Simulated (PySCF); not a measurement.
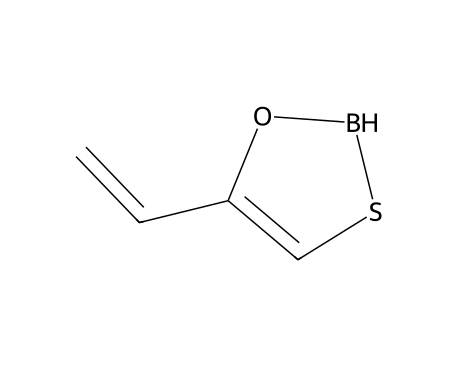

The geometry was computed by an optimisation with GFN2-xTB. No frequency run is at hand to confirm it as a minimum. Properties computed with PBE0/def2-SVPD, gas phase (PySCF 2.14.0). Excitations: vertical, linear response.

What does the calculation give?

The species is C4H5BOS (`C=CC1=CSBO1`).
- dipole moment: 1.47 D
- HOMO energy (Kohn–Sham orbital): −6.52 eV
- LUMO energy (Kohn–Sham orbital): −1.13 eV
- HOMO–LUMO gap: 5.39 eV
- mean static polarisability: 87.1 bohr³
- lowest vertical singlet excitation: 5.03 eV
- its oscillator strength: 0.474

The geometry is semi-empirical. Around B such bond lengths and angles can be off by a tenth of an ångström or more and by several degrees, and values that hang on the shape move with them.

The TDDFT PBE0/def2-SVPD run behind this (12 atoms in its input) needed 33 s of wall time on one thread of Arm Neoverse V1, with a peak memory of 0.75 GiB. The host was shared with other jobs, which can slow a run.
